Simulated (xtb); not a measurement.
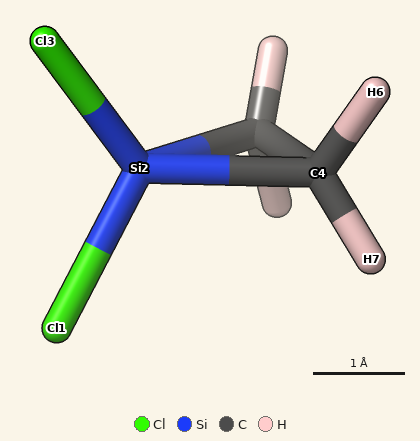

**Figure 1.** The starting structure (stick view, seen at a tilt; atoms are numbered from 1 in the order of the input). Bond lengths as drawn: Cl–Si 1.94 to 1.99 Å, C–C 1.61 Å, C–H 0.94 to 1.19 Å and C–Si 1.97 to 2.01 Å.

C$_{2}$H$_{4}$Cl$_{2}$Si: geometry relaxation (part 1 of 3)

System: C$_{2}$H$_{4}$Cl$_{2}$Si.
Method: GFN1-xTB (xtb 6.7.1).

## Log
```
* xtb version 6.7.1
   ID    Z sym.   atoms
    1   17 Cl     1, 3
    2   14 Si     2
    3    6 C      4, 5
    4    1 H      6-9

           -------------------------------------------------
          |                Calculation Setup                |
           -------------------------------------------------

          program call               : xtb input.xyz --uhf 0 --gfn 1 --opt tight
          coordinate file            : input.xyz
          omp threads                :                     1

           -------------------------------------------------
          |                 G F N 1 - x T B                 |
           -------------------------------------------------

      * Hamiltonian:
        H0-scaling (s, p, d)           1.850000    2.250000    2.000000
        zeta-weighting                 0.000000
      * Dispersion:
        s8                             2.400000
        a1                             0.630000
        a2                             5.000000
        s9                             0.000000
      * Repulsion:
        kExp                           1.500000
        rExp                           1.000000
      * Coulomb:
        alpha                          2.000000
        third order                    atomic
        anisotropic                    false
      * Halogen bond correction:
        rad-scale                      1.300000
        damping                        0.440000

          ...................................................
          :                      SETUP                      :
          :.................................................:
          :  # basis functions                  46          :
          :  # atomic orbitals                  43          :
          :  # shells                           21          :
          :  # electrons                        30          :
          :  # halogen bonds                     0          :
          :  max. iterations                   250          :
          :  Hamiltonian                  GFN1-xTB          :
          :  restarted?                      false          :
          :  GBSA solvation                  false          :
          :  PC potential                    false          :
          :  electronic temp.          300.0000000     K    :
          :  accuracy                    1.0000000          :
          :  -> integral cutoff          0.2500000E+02      :
          :  -> integral neglect         0.1000000E-07      :
          :  -> SCF convergence          0.1000000E-05 Eh   :
          :  -> wf. convergence          0.2000000E-04 e    :
          :  Broyden damping             0.4000000          :
          :  net charge                          0          :
          :  unpaired electrons                  0          :
          ...................................................

 iter      E             dE          RMSdq      gap      omega  full diag
   1    -16.9182358 -0.169182E+02  0.873E+00    4.57       0.0  T
   2    -16.9365722 -0.183365E-01  0.501E+00    4.25       1.0  T
   3    -16.9363328  0.239441E-03  0.563E-01    4.05       1.0  T
   4    -16.9374180 -0.108523E-02  0.254E-01    4.19       1.0  T
   5    -16.9378009 -0.382925E-03  0.744E-02    4.16       1.0  T
   6    -16.9378117 -0.108117E-04  0.127E-02    4.17       2.6  T
   7    -16.9378118 -0.248401E-07  0.424E-03    4.17       7.9  T
   8    -16.9378118 -0.469373E-07  0.257E-04    4.17     130.0  T
   9    -16.9378118 -0.120036E-09  0.640E-05    4.17     520.7  T
  10    -16.9378118 -0.367706E-11  0.132E-05    4.17    2525.9  T

   *** convergence criteria satisfied after 10 iterations ***

         #    Occupation            Energy/Eh            Energy/eV
      -------------------------------------------------------------
         1        2.0000           -0.9320781             -25.3631
       ...           ...                  ...                  ...
         9        2.0000           -0.4995686             -13.5940
        10        2.0000           -0.4911050             -13.3636
        11        2.0000           -0.4864011             -13.2356
        12        2.0000           -0.4742587             -12.9052
        13        2.0000           -0.4644932             -12.6395
        14        2.0000           -0.4263540             -11.6017
        15        2.0000           -0.3656856              -9.9508 (HOMO)
        16                         -0.2125516              -5.7838 (LUMO)
        17                         -0.1693571              -4.6084
        18                         -0.1353606              -3.6833
        19                         -0.1065886              -2.9004
        20                         -0.0876987              -2.3864
       ...                                ...                  ...
        43                          1.1809398              32.1350
      -------------------------------------------------------------
                  HL-Gap            0.1531340 Eh            4.1670 eV
             Fermi-level           -0.2891186 Eh           -7.8673 eV

 SCC (total)                   0 d,  0 h,  0 min,  0.023 sec
 SCC setup                      ...        0 min,  0.000 sec (  0.778%)
 Dispersion                     ...        0 min,  0.000 sec (  0.232%)
 classical contributions        ...        0 min,  0.000 sec (  0.093%)
 integral evaluation            ...        0 min,  0.006 sec ( 25.059%)
 iterations                     ...        0 min,  0.006 sec ( 28.235%)
 molecular gradient             ...        0 min,  0.010 sec ( 44.020%)
 printout                       ...        0 min,  0.000 sec (  1.504%)

         :::::::::::::::::::::::::::::::::::::::::::::::::::::
         ::                     SUMMARY                     ::
         :::::::::::::::::::::::::::::::::::::::::::::::::::::
         :: total energy             -16.786372012693 Eh    ::
         :: gradient norm              0.256904808845 Eh/a0 ::
         :: HOMO-LUMO gap              4.166989054968 eV    ::
         ::.................................................::
         :: SCC energy               -16.937811817365 Eh    ::
         :: -> electrostatic           0.004594942386 Eh    ::
         :: repulsion energy           0.155339392337 Eh    ::
         :: dispersion energy         -0.003899587665 Eh    ::
         :: halogen bond corr.         0.000000000000 Eh    ::
         :: add. restraining           0.000000000000 Eh    ::
         :: total charge              -0.000000000000 e     ::
         :::::::::::::::::::::::::::::::::::::::::::::::::::::

      -----------------------------------------------------------
     |                   =====================                   |
     |                        A N C O P T                        |
     |                   =====================                   |
     |               Approximate Normal Coordinate               |
     |                Rational Function Optimizer                |
      -----------------------------------------------------------
      -----------------------------------------------------------
     |                   =====================                   |
     |                        A N C O P T                        |
     |                   =====================                   |
     |               Approximate Normal Coordinate               |
     |                Rational Function Optimizer                |
      -----------------------------------------------------------

          ...................................................
          :                      SETUP                      :
          :.................................................:
          :   optimization level             tight          :
          :   max. optcycles                   200          :
          :   ANC micro-cycles                  20          :
          :   degrees of freedom                21          :
          :.................................................:
          :   RF solver                   davidson          :
          :   write xtbopt.log                true          :
          :   linear?                        false          :
          :   energy convergence         0.1000000E-05 Eh   :
          :   grad. convergence          0.8000000E-03 Eh/α :
          :   maxmium RF displ.          1.0000000          :
          :   Hlow (freq-cutoff)         0.1000000E-01      :
          :   Hmax (freq-cutoff)         5.0000000          :
          :   S6 in model hess.         20.0000000          :
          ...................................................

generating ANC from exact Hessian ...
Using Lindh-Hessian (1995)
 Shifting diagonal of input Hessian by    7.3036626331407159E-003
 Lowest  eigenvalues of input Hessian
    0.000000    0.000000    0.000000    0.000000    0.000000    0.000000
    0.010000    0.012579    0.016198    0.017644    0.025203    0.033389
    0.038234    0.053320    0.070118    0.102671    0.109728    0.171619
 Highest eigenvalues
    0.525361    0.615805    0.800549    0.949752    1.231808    1.592839

........................................................................
.............................. CYCLE    1 ..............................
........................................................................

 iter      E             dE          RMSdq      gap      omega  full diag
   1    -16.9378118 -0.169378E+02  0.310E-06    4.17       0.0  T
   2    -16.9378118 -0.248690E-13  0.139E-06    4.17   23995.7  T
   3    -16.9378118 -0.248690E-13  0.610E-07    4.17   54615.0  T
     SCC iter.                  ...        0 min,  0.005 sec
     gradient                   ...        0 min,  0.023 sec
 * total energy  :   -16.7863720 Eh     change       -0.2167155E-12 Eh
   gradient norm :     0.2569048 Eh/α   predicted     0.0000000E+00 (-100.00%)
   displ. norm   :     0.2818562 α      lambda       -0.5765127E-01
   maximum displ.:     0.1343019 α      in ANC's #17, #21, #13, ...

........................................................................
.............................. CYCLE    2 ..............................
........................................................................

 iter      E             dE          RMSdq      gap      omega  full diag
   1    -16.9417233 -0.169417E+02  0.317E-01    4.51       0.0  T
   2    -16.9421762 -0.452902E-03  0.107E-01    4.57       1.0  T
   3    -16.9421877 -0.115121E-04  0.505E-02    4.59       1.0  T
   4    -16.9421910 -0.330549E-05  0.217E-02    4.58       1.5  T
   5    -16.9421944 -0.340377E-05  0.652E-03    4.58       5.1  T
   6    -16.9421945 -0.427929E-07  0.756E-04    4.58      44.1  T
   7    -16.9421945 -0.134080E-08  0.153E-04    4.58     217.6  T
   8    -16.9421945 -0.659490E-10  0.365E-05    4.58     913.5  T
     SCC iter.                  ...        0 min,  0.005 sec
     gradient                   ...        0 min,  0.009 sec
 * total energy  :   -16.8203449 Eh     change       -0.3397289E-01 Eh
   gradient norm :     0.0635423 Eh/α   predicted    -0.3111564E-01 (  -8.41%)
   displ. norm   :     0.1966843 α      lambda       -0.7921841E-02
   maximum displ.:     0.1040668 α      in ANC's #4, #13, #12, ...

........................................................................
.............................. CYCLE    3 ..............................
........................................................................

 iter      E             dE          RMSdq      gap      omega  full diag
   1    -16.9543942 -0.169544E+02  0.132E-01    4.97       0.0  T
   2    -16.9544269 -0.327131E-04  0.680E-02    4.99       1.0  T
   3    -16.9544276 -0.702137E-06  0.229E-02    4.99       1.5  T
   4    -16.9544277 -0.163840E-06  0.649E-03    4.99       5.1  T
   5    -16.9544282 -0.414751E-06  0.241E-03    4.99      13.8  T
   6    -16.9544282 -0.201180E-07  0.248E-04    4.99     134.5  T
   7    -16.9544282 -0.137302E-09  0.434E-05    4.99     767.2  T
   8    -16.9544282 -0.279243E-11  0.681E-06    4.99    4891.7  T
     SCC iter.                  ...        0 min,  0.005 sec
     gradient                   ...        0 min,  0.009 sec
 * total energy  :   -16.8245370 Eh     change       -0.4192109E-02 Eh
   gradient norm :     0.0144371 Eh/α   predicted    -0.4114148E-02 (  -1.86%)
   displ. norm   :     0.1116540 α      lambda       -0.8550617E-03
   maximum displ.:     0.0825491 α      in ANC's #5, #7, #14, ...

........................................................................
.............................. CYCLE    4 ..............................
........................................................................

 iter      E             dE          RMSdq      gap      omega  full diag
   1    -16.9527580 -0.169528E+02  0.400E-02    5.08       0.0  T
   2    -16.9527602 -0.211583E-05  0.229E-02    5.07       1.5  T
   3    -16.9527600  0.140030E-06  0.692E-03    5.07       4.8  T
   4    -16.9527603 -0.322474E-06  0.264E-03    5.07      12.6  T
   5    -16.9527604 -0.414363E-07  0.678E-04    5.07      49.1  T
   6    -16.9527604 -0.317119E-09  0.165E-04    5.07     202.4  T
   7    -16.9527604 -0.450981E-10  0.151E-05    5.07    2202.8  T
     SCC iter.                  ...        0 min,  0.003 sec
     gradient                   ...        0 min,  0.010 sec
 * total energy  :   -16.8248939 Eh     change       -0.3569308E-03 Eh
   gradient norm :     0.0066734 Eh/α   predicted    -0.4328615E-03 (  21.27%)
   displ. norm   :     0.0644594 α      lambda       -0.2508250E-03
   maximum displ.:     0.0376834 α      in ANC's #5, #3, #7, ...

........................................................................
.............................. CYCLE    5 ..............................
........................................................................

 iter      E             dE          RMSdq      gap      omega  full diag
   1    -16.9526805 -0.169527E+02  0.848E-03    5.08       0.0  T
   2    -16.9526812 -0.728525E-06  0.509E-03    5.08       6.6  T
   3    -16.9526813 -0.150450E-06  0.255E-03    5.08      13.1  T
   4    -16.9526813 -0.225857E-09  0.130E-03    5.08      25.7  T
   5    -16.9526813 -0.290748E-08  0.162E-04    5.08     205.6  T
   6    -16.9526813 -0.732179E-10  0.773E-06    5.08    4313.8  T
     SCC iter.                  ...        0 min,  0.004 sec
     gradient                   ...        0 min,  0.011 sec
 * total energy  :   -16.8250422 Eh     change       -0.1482503E-03 Eh
   gradient norm :     0.0030651 Eh/α   predicted    -0.1259335E-03 ( -15.05%)
   displ. norm   :     0.0286398 α      lambda       -0.4761323E-04
   maximum displ.:     0.0197384 α      in ANC's #3, #14, #12, ...

........................................................................
.............................. CYCLE    6 ..............................
........................................................................

 iter      E             dE          RMSdq      gap      omega  full diag
   1    -16.9529903 -0.169530E+02  0.303E-03    5.08       0.0  T
   2    -16.9529904 -0.171719E-07  0.200E-03    5.08      16.7  T
   3    -16.9529904 -0.211631E-08  0.892E-04    5.08      37.4  T
   4    -16.9529904 -0.439007E-08  0.146E-04    5.08     228.0  T
   5    -16.9529904 -0.208722E-10  0.280E-05    5.08    1191.0  T
     SCC iter.                  ...        0 min,  0.003 sec
     gradient                   ...        0 min,  0.010 sec
 * total energy  :   -16.8250697 Eh     change       -0.2752066E-04 Eh
   gradient norm :     0.0012928 Eh/α   predicted    -0.2382640E-04 ( -13.42%)
   displ. norm   :     0.0171882 α      lambda       -0.7012957E-05
   maximum displ.:     0.0120340 α      in ANC's #4, #15, #6, ...

........................................................................
.............................. CYCLE    7 ..............................
........................................................................

 iter      E             dE          RMSdq      gap      omega  full diag
   1    -16.9531984 -0.169532E+02  0.449E-03    5.07       0.0  T
   2    -16.9531985 -0.795800E-07  0.215E-03    5.07      15.5  T
   3    -16.9531985 -0.322602E-08  0.111E-03    5.07      30.1  T
   4    -16.9531985 -0.619236E-08  0.359E-04    5.07      92.8  T
   5    -16.9531985 -0.100002E-09  0.117E-04    5.07     285.2  T
   6    -16.9531985 -0.455636E-10  0.102E-05    5.07    3278.2  T
     SCC iter.                  ...        0 min,  0.004 sec
     gradient                   ...        0 min,  0.010 sec
 * total energy  :   -16.8250725 Eh     change       -0.2785734E-05 Eh
   gradient norm :     0.0008428 Eh/α   predicted    -0.3504687E-05 (  25.81%)
   displ. norm   :     0.0102888 α      lambda       -0.2532987E-05
   maximum displ.:     0.0073893 α      in ANC's #4, #1, #8, ...

........................................................................
.............................. CYCLE    8 ..............................
........................................................................
```

The xtb run behind this (9 atoms in its input) took 0.3 s of wall time on one thread of Intel Xeon at 2.7 GHz. The command was `xtb input.xyz --uhf 0 --gfn 1 --opt tight > xtb.out 2> xtb.err`. The host was shared with other jobs, which can slow a run.
